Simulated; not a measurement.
## Run report: GaNH2ClF (charge +1), geometry relaxation

The run: geometry relaxation of GaNH2ClF, charge +1, multiplicity 2. Method and program: HF/6-31G*, UHF.

The geometry was optimised with HF/6-31G*. Figures and captions count atoms from 1; the log counts them from 0 in places.

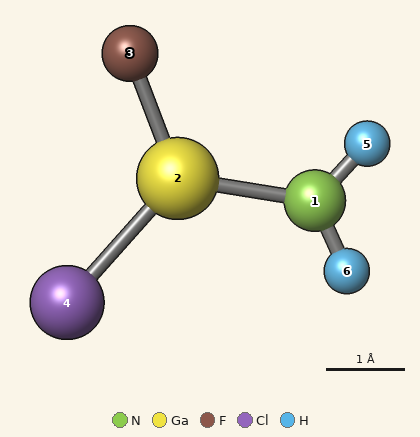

**Figure 1.** The structure as given in the input (ball-and-stick view, seen on its broad side; atoms are numbered from 1 in the order of the input). Sticks mark near contacts. Bond lengths as drawn: Cl–Ga 2.14 Å, F–Ga 1.72 Å, Ga–N 1.79 Å and H–N 1.00 Å.

### Input
```yaml
crystal:
  periodic: [false, false, false]
  atoms:
    - {symbol: N, position_ang: [-0.244974, 1.008465, 0.021223]}
    - {symbol: Ga, position_ang: [0.250282, -0.714909, 0.029175]}
    - {symbol: F, position_ang: [1.576026, -1.228860, 1.001273]}
    - {symbol: Cl, position_ang: [-0.745956, -2.205568, -1.136771]}
    - {symbol: H, position_ang: [0.209439, 1.714121, 0.559128]}
    - {symbol: H, position_ang: [-1.002717, 1.362951, -0.520228]}
basis:
  gaussian:
    orbitals: "6-31G*"
total_charge: 1
magnetization:
  spin_polarized: true
  initial_magnetization: 1
hamiltonian:
  xc: hf
relax: {}
```

Command:
```bash
dft run job.yaml --threads 1 --pin off --max-ram 3480MiB --events-out events.jsonl --progress --plain --runs-dir runs
```

### The program's output
```
The last accepted step is kept in runs//last_step.txt (removed where the run ends without a failure and the disk answers)
Functional definition: HF
  name "HF"
  exchange = exact_x
  correlation = 0
899 factors; integrals over basis functions are off by at most 3.2e-4 eV
mean field evaluation 1: about -69037.6781 eV, gradient 3.6e1 eV
mean field evaluation 2: about -69037.7334 eV, gradient 3.6e1 eV
mean field evaluation 4: about -69042.9870 eV, gradient 2.9e0 eV
mean field evaluation 8: about -69043.1028 eV, gradient 2.6e-1 eV
mean field evaluation 16: about -69037.4356 eV, gradient 2.1e1 eV
mean field evaluation 32: about -69033.1212 eV, gradient 4.1e1 eV
mean field -69043.10421534 eV, -2537.2872808168 hartree, gradient 4.2e-5 eV, S^2 0.758800; 0 other end points of the search recorded, 0 dependent functions left out
the calculation of the forces begins
reference -69043.10421534 eV, -2537.2872808168 hartree; 33, 32 occupied and 55, 56 virtual orbitals, 899 factors
relax step   1: F+E_penalty+E_count = -69043.10421534 eV  Δ(F+E_penalty+E_count) = +0.000e0 eV  max|allowed force component| = 6.157e0 eV/Å  Δτ_max = 0.0000 Å  (75 SCF iters, accepted)
these checks for a lower state are left out or cut short: starts, cluster_reference, orbital_swaps, neighbouring_geometries, increment
899 factors; integrals over basis functions are off by at most 3.4e-4 eV
mean field -69043.62374882 eV, -2537.3063733201 hartree, gradient 2.9e-5 eV, S^2 0.759628; 0 other end points of the search recorded, 0 dependent functions left out
the calculation of the forces begins
reference -69043.62374882 eV, -2537.3063733201 hartree; 33, 32 occupied and 55, 56 virtual orbitals, 899 factors
relax step   2: F+E_penalty+E_count = -69043.62374882 eV  Δ(F+E_penalty+E_count) = -5.195e-1 eV  max|allowed force component| = 2.825e0 eV/Å  Δτ_max = 0.1213 Å  (40 SCF iters, accepted)
these checks for a lower state are left out or cut short: starts, cluster_reference, orbital_swaps, neighbouring_geometries, increment
899 factors; integrals over basis functions are off by at most 2.8e-4 eV
mean field -69043.46472216 eV, -2537.3005291981 hartree, gradient 2.3e-5 eV, S^2 0.760753; 0 other end points of the search recorded, 0 dependent functions left out
the calculation of the forces begins
reference -69043.46472216 eV, -2537.3005291981 hartree; 33, 32 occupied and 55, 56 virtual orbitals, 899 factors
relax step   3: F+E_penalty+E_count = -69043.46472216 eV  Δ(F+E_penalty+E_count) = +1.590e-1 eV  max|allowed force component| = 5.418e0 eV/Å  Δτ_max = 0.1235 Å  (43 SCF iters, rejected (line search))
these checks for a lower state are left out or cut short: starts, cluster_reference, orbital_swaps, neighbouring_geometries, increment
899 factors; integrals over basis functions are off by at most 3.4e-4 eV
mean field evaluation 64: about -69043.7771 eV, gradient 3.8e-4 eV
mean field -69043.77711898 eV, -2537.3120095694 hartree, gradient 2.3e-5 eV, S^2 0.760235; 0 other end points of the search recorded, 0 dependent functions left out
the calculation of the forces begins
reference -69043.77711898 eV, -2537.3120095694 hartree; 33, 32 occupied and 55, 56 virtual orbitals, 899 factors
relax step   4: F+E_penalty+E_count = -69043.77711898 eV  Δ(F+E_penalty+E_count) = -1.534e-1 eV  max|allowed force component| = 9.695e-1 eV/Å  Δτ_max = 0.0602 Å  (42 SCF iters, accepted)
these checks for a lower state are left out or cut short: starts, cluster_reference, orbital_swaps, neighbouring_geometries, increment
899 factors; integrals over basis functions are off by at most 3.5e-4 eV
mean field -69043.82888148 eV, -2537.3139118065 hartree, gradient 1.6e-5 eV, S^2 0.760581; 0 other end points of the search recorded, 0 dependent functions left out
the calculation of the forces begins
reference -69043.82888148 eV, -2537.3139118065 hartree; 33, 32 occupied and 55, 56 virtual orbitals, 899 factors
relax step   5: F+E_penalty+E_count = -69043.82888148 eV  Δ(F+E_penalty+E_count) = -5.176e-2 eV  max|allowed force component| = 2.488e-1 eV/Å  Δτ_max = 0.0877 Å  (41 SCF iters, accepted)
these checks for a lower state are left out or cut short: starts, cluster_reference, orbital_swaps, neighbouring_geometries, increment
899 factors; integrals over basis functions are off by at most 3.5e-4 eV
mean field -69043.83202218 eV, -2537.3140272248 hartree, gradient 1.6e-5 eV, S^2 0.760627; 0 other end points of the search recorded, 0 dependent functions left out
the calculation of the forces begins
reference -69043.83202218 eV, -2537.3140272248 hartree; 33, 32 occupied and 55, 56 virtual orbitals, 899 factors
relax step   6: F+E_penalty+E_count = -69043.83202218 eV  Δ(F+E_penalty+E_count) = -3.141e-3 eV  max|allowed force component| = 6.749e-2 eV/Å  Δτ_max = 0.0167 Å  (46 SCF iters, accepted)
these checks for a lower state are left out or cut short: starts, cluster_reference, orbital_swaps, neighbouring_geometries, increment
899 factors; integrals over basis functions are off by at most 3.5e-4 eV
mean field -69043.83154200 eV, -2537.3140095786 hartree, gradient 1.6e-5 eV, S^2 0.760632; 0 other end points of the search recorded, 0 dependent functions left out
the calculation of the forces begins
reference -69043.83154200 eV, -2537.3140095786 hartree; 33, 32 occupied and 55, 56 virtual orbitals, 899 factors
relax step   7: F+E_penalty+E_count = -69043.83154200 eV  Δ(F+E_penalty+E_count) = +4.802e-4 eV  max|allowed force component| = 6.794e-2 eV/Å  Δτ_max = 0.0159 Å  (45 SCF iters, rejected (line search))
these checks for a lower state are left out or cut short: starts, cluster_reference, orbital_swaps, neighbouring_geometries, increment
899 factors; integrals over basis functions are off by at most 3.4e-4 eV
mean field -69043.83225329 eV, -2537.3140357181 hartree, gradient 1.2e-5 eV, S^2 0.760622; 0 other end points of the search recorded, 0 dependent functions left out
the calculation of the forces begins
reference -69043.83225329 eV, -2537.3140357181 hartree; 33, 32 occupied and 55, 56 virtual orbitals, 899 factors
relax step   8: F+E_penalty+E_count = -69043.83225329 eV  Δ(F+E_penalty+E_count) = -2.311e-4 eV  max|allowed force component| = 8.491e-3 eV/Å  Δτ_max = 0.0080 Å  (37 SCF iters, accepted)
899 factors; integrals over basis functions are off by at most 3.4e-4 eV
mean field evaluation 96: about -69043.8323 eV, gradient 1.2e-5 eV
```

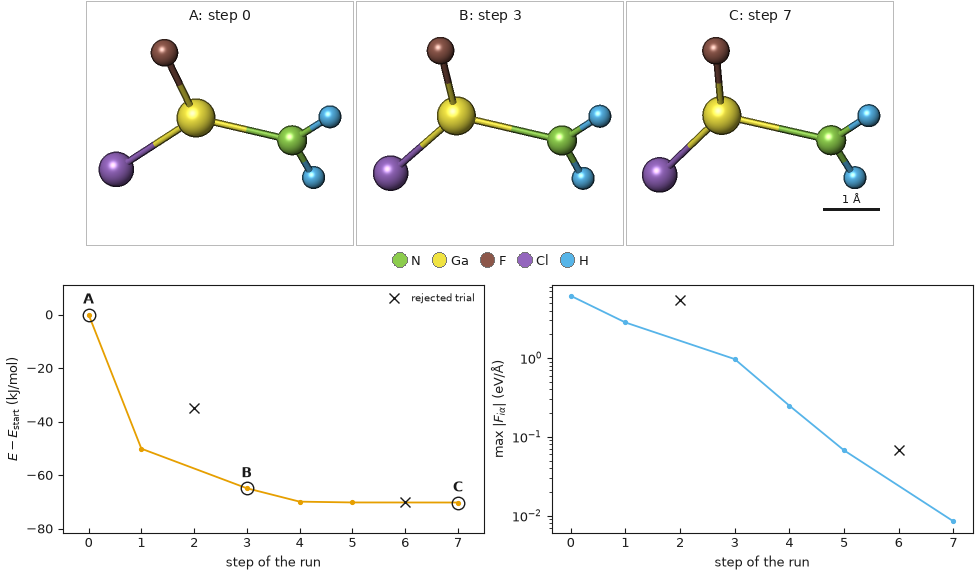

**Figure 2.** Frames of the relaxation (ball-and-stick view, seen at a tilt) above the curves, on which the letters mark them (the first geometry is step 0 here and step 1 in the log).

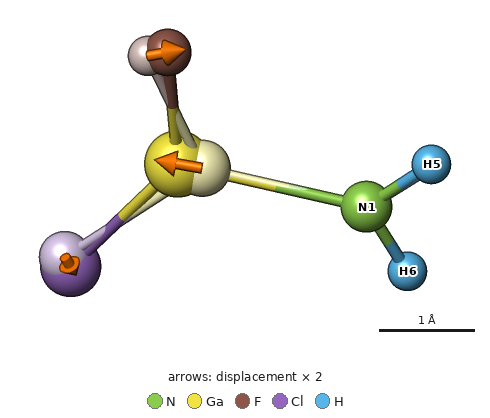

**Figure 3.** Start (faint) and end (solid) with the displacements as orange arrows, magnified 2 times (ball-and-stick view, seen at a tilt). The two geometries are laid on each other by the best rigid fit. The energy falls by 70.2 kJ/mol in 7 geometry steps. Largest force component: 6.2 eV/Å at the start, 0.0085 eV/Å at the end. The line search rejected the trial steps at points 2, 6 (counted from 0) and went back. The largest move after the best rigid fit is that of Ga2, 0.26 Å. Largest moves by element: Ga 0.26 Å, F 0.23 Å, Cl 0.15 Å, H 0.03 Å, N 0.02 Å. Distances before and after: N1–Ga2 1.793 → 2.037 Å, Ga2–Cl4 2.139 → 2.065 Å, Ga2–F3 1.722 → 1.684 Å, N1–H5 0.997 → 1.013 Å. Among the angles that change: F3–Ga2–Cl4 117.3° → 142.9°, N1–Ga2–F3 120.1° → 103.6°, N1–Ga2–Cl4 122.6° → 113.4°. (Atoms are counted from 1 in the order of the input.)

```
mean field -69043.83225329 eV, -2537.3140357181 hartree, gradient 1.2e-5 eV, S^2 0.760622; 1 other end points of the search recorded, 0 dependent functions left out
the calculation of the forces begins
reference -69043.83225329 eV, -2537.3140357181 hartree; 33, 32 occupied and 55, 56 virtual orbitals, 899 factors
Total energy: -69043.83225329 eV, -2537.3140357181 hartree
Atom 0 at    -0.243799     0.990739     0.018871 Å, force    -0.001226     0.008491     0.001364 eV/Å
Atom 1 at     0.305785    -0.970951     0.017664 Å, force     0.004469     0.002289    -0.004303 eV/Å
Atom 2 at     1.613069    -1.017787     1.078253 Å, force    -0.002991     0.001345     0.001718 eV/Å
Atom 3 at    -0.858428    -2.149188    -1.215865 Å, force    -0.002641    -0.004341    -0.000160 eV/Å
Atom 4 at     0.229436     1.694566     0.573437 Å, force    -0.000850    -0.004962    -0.001618 eV/Å
Atom 5 at    -1.003963     1.388821    -0.518561 Å, force     0.003239    -0.002822     0.003000 eV/Å
Dipole moment:    -0.416156     1.384018    -0.018651 e Å
```

### Trajectory as extended XYZ (Å, eV, eV/Å), 8 frames, from step=1 to step=8
```
6
Properties=species:S:1:pos:R:3:forces:R:3 step=1 energy=-69043.10421
N    -0.2450    1.0085    0.0212   -0.6924   2.8609   0.0942
Ga    0.2503   -0.7149    0.0292    1.5246  -6.1569  -0.1735
F     1.5760   -1.2289    1.0013   -0.7305   0.9385  -0.3835
Cl   -0.7460   -2.2056   -1.1368    0.2684   1.1012   0.4765
H     0.2094    1.7141    0.5591    0.3332   0.8035   0.4606
H    -1.0027    1.3630   -0.5202   -0.7035   0.4530  -0.4742
6
Properties=species:S:1:pos:R:3:forces:R:3 step=2 energy=-69043.62375
N    -0.2442    0.9825    0.0162   -0.3681   1.7650   0.1041
Ga    0.2812   -0.8308    0.0276    1.1458  -2.8255   0.2886
F     1.6204   -1.1325    1.0601   -0.7882   0.4913  -0.5351
Cl   -0.8184   -2.1357   -1.1802    0.1090   0.3648   0.1742
H     0.2148    1.7029    0.5608   -0.0027   0.1199   0.0266
H    -1.0116    1.3498   -0.5308   -0.0957   0.0844  -0.0583
6
Properties=species:S:1:pos:R:3:forces:R:3 step=3 energy=-69043.46472 accepted=F
N    -0.2608    1.0825    0.0254    1.1612  -5.4175  -0.2938
Ga    0.3210   -0.9475    0.0359   -1.0444   0.4329  -0.7679
F     1.6114   -1.0708    1.0640    0.8762   0.0444   0.7327
Cl   -0.8535   -2.1180   -1.2040    0.0098   0.1122   0.0379
H     0.2269    1.6874    0.5711    1.1673   3.0455   1.6763
H    -1.0029    1.3025   -0.5386   -2.1701   1.7825  -1.3852
6
Properties=species:S:1:pos:R:3:forces:R:3 step=4 energy=-69043.77712
N    -0.2483    1.0049    0.0179   -0.0235   0.2587   0.0386
Ga    0.2973   -0.8888    0.0274    0.3851  -0.9695   0.0933
F     1.6159   -1.1164    1.0602   -0.1237   0.2628  -0.0413
Cl   -0.8234   -2.1309   -1.1831   -0.1338   0.0236  -0.1050
H     0.2200    1.7134    0.5676   -0.0953   0.2114  -0.0287
H    -1.0193    1.3540   -0.5362   -0.0087   0.2129   0.0430
6
Properties=species:S:1:pos:R:3:forces:R:3 step=5 energy=-69043.82888
N    -0.2388    0.9928    0.0217   -0.0825   0.0582  -0.0461
Ga    0.3056   -0.9564    0.0186    0.1255  -0.2488   0.0428
F     1.6175   -1.0313    1.0815   -0.1640   0.0278  -0.1281
Cl   -0.8621   -2.1431   -1.2179    0.0906   0.1104   0.1006
H     0.2271    1.7056    0.5719   -0.0290  -0.0018  -0.0274
H    -1.0073    1.3686   -0.5220    0.0593   0.0543   0.0582
6
Properties=species:S:1:pos:R:3:forces:R:3 step=6 energy=-69043.83202
N    -0.2459    0.9883    0.0208   -0.0003   0.0675  -0.0228
Ga    0.3087   -0.9715    0.0189    0.0184   0.0179   0.0288
F     1.6151   -1.0204    1.0809   -0.0115   0.0019  -0.0097
Cl   -0.8596   -2.1413   -1.2164   -0.0176  -0.0322  -0.0224
H     0.2297    1.6961    0.5693   -0.0188  -0.0278  -0.0071
H    -1.0059    1.3851   -0.5197    0.0299  -0.0274   0.0332
6
Properties=species:S:1:pos:R:3:forces:R:3 step=7 energy=-69043.83154 accepted=F
N    -0.2359    0.9926    0.0092   -0.0624   0.0088   0.0679
Ga    0.3100   -0.9714    0.0136   -0.0056   0.0235  -0.0232
F     1.6099   -1.0179    1.0823    0.0158  -0.0016   0.0124
Cl   -0.8600   -2.1489   -1.2147   -0.0033  -0.0096  -0.0057
H     0.2275    1.6942    0.5755    0.0170  -0.0125  -0.0347
H    -1.0094    1.3876   -0.5121    0.0385  -0.0087  -0.0167
6
Properties=species:S:1:pos:R:3:forces:R:3 step=8 energy=-69043.83225
N    -0.2438    0.9907    0.0189   -0.0012   0.0085   0.0014
Ga    0.3058   -0.9710    0.0177    0.0045   0.0023  -0.0043
F     1.6131   -1.0178    1.0783   -0.0030   0.0013   0.0017
Cl   -0.8584   -2.1492   -1.2159   -0.0026  -0.0043  -0.0002
H     0.2294    1.6946    0.5734   -0.0008  -0.0050  -0.0016
H    -1.0040    1.3888   -0.5186    0.0032  -0.0028   0.0030
```

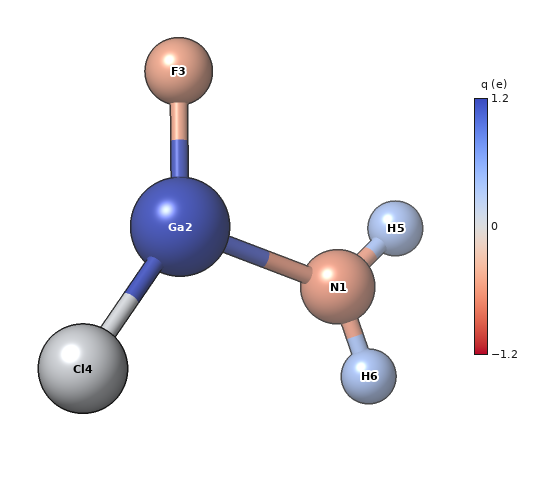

**Figure 4.** Mulliken charges, as the colour of each atom (ball-and-stick view, seen at a tilt; atoms are numbered from 1 in the order of the input; Mulliken charges depend strongly on the basis). By element: N −0.64, Ga +1.18, F −0.53, Cl +0.03 and H +0.48 e.

### Key numbers

- outcome: converged
- total energy: −2537.314036 hartree
- basis functions: 88
- largest force: 0.009 eV/Å
- ⟨S²⟩: 0.761
- SCF solution under orbital rotations: stable
- hardware: 1 thread of Arm Neoverse V2, 112 GiB of memory available, shared host
- wall time: 30 s
- peak memory: 0.25 GiB
